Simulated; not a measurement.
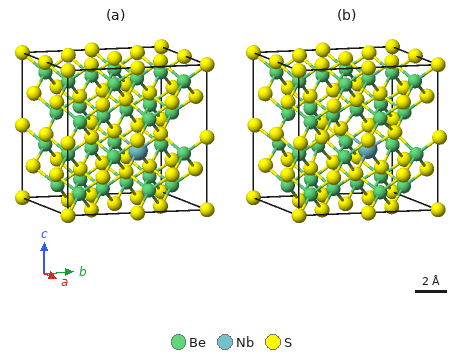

The structure of a defect cell of composition Be31NbS31 before (left) and after (right) a relaxation, at one scale.

Style: ball-and-stick. Shown: the cell of the calculation (origin shifted), slightly off an axis.

Computed with DFT, PBEsol, PAW, plane waves. Settings: plane-wave cutoff 420 eV; k-point mesh 1 × 1 × 1; mesh shifted by (0.25, 0.25, 0.25); collinear spin; atoms relaxed in a fixed cell; force threshold 0.03 eV/Å; at most 80 steps.

Question: What changed between the two?

Answer: The atom that moves furthest is an S atom (0.37 Å along [−2 −2 1]). By element the largest moves are S 0.37 Å, Be 0.35 Å, Nb 0.16 Å. The cell stays as it was. Some distances before and after: Nb–S 2.082 → 2.367 Å, Nb–S 2.135 → 2.358 Å, Be–S 2.164 → 2.080 Å, Be–S 2.056 → 2.138 Å. Among the angles between lasting bonds that change: Be–S–Be 107.9° → 119.3°, Be–S–Nb 109.2° → 99.4°, Be–S–Nb 108.4° → 99.4°. Over 5 geometry steps the energy falls by 3.221 eV per cell of the calculation. The largest force component goes from 4.1 to 0.011 eV/Å.

Run time: the PBEsol relaxation behind this (63 atoms in its input) took 13 s of wall time on one NVIDIA GB300 GPU, with 8 threads of Arm Neoverse V2. Command: `dft run in.yaml --threads 8 --pin off --max-ram 118750MiB --runs-dir r --events-out ev --progress --plain --backend cuda --devices 0,`. The host was shared, so the time is rough. The program was a development build.
